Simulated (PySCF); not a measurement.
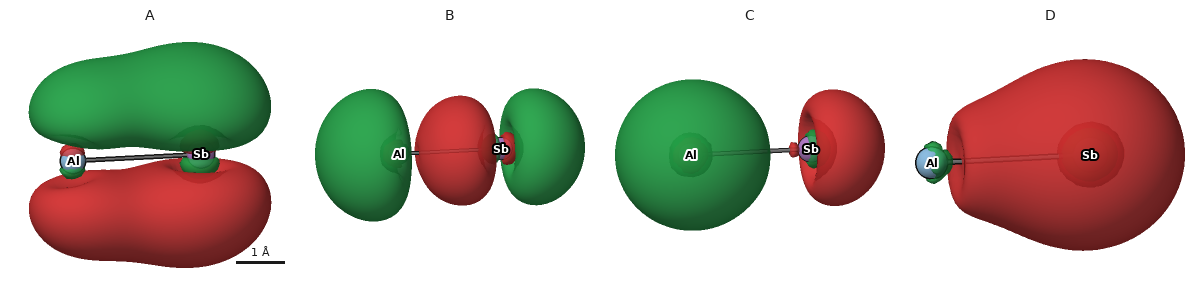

Figure 1: AlSb (triplet). Four frontier β-spin orbitals, each drawn at the value that holds 80 % of its norm (green and red are the two phases), in no order; of a degenerate pair one member is drawn.

Core potentials replace the inner electrons of Sb.

These are results of PySCF, PBE0/cc-pVDZ(-PP), non-relativistic Hamiltonian with scalar-relativistic core potentials where named, at a bond length of 2.766 Å, not measurements.

Question: Label each orbital by symmetry, say whether it is occupied, and order them by energy.

Answer: Orbital D: σ, occupied in this spin, −13.26 eV; mainly on Sb (85 %).
Orbital C: σ, occupied in this spin, −8.74 eV; mainly on Al (75 %).
Orbital B: σ, occupied in this spin, −5.12 eV; shared between the atoms (Al 50 %, Sb 50 %).
Orbital A: π, empty in this spin, −3.21 eV; bonding, with no node between the atoms.
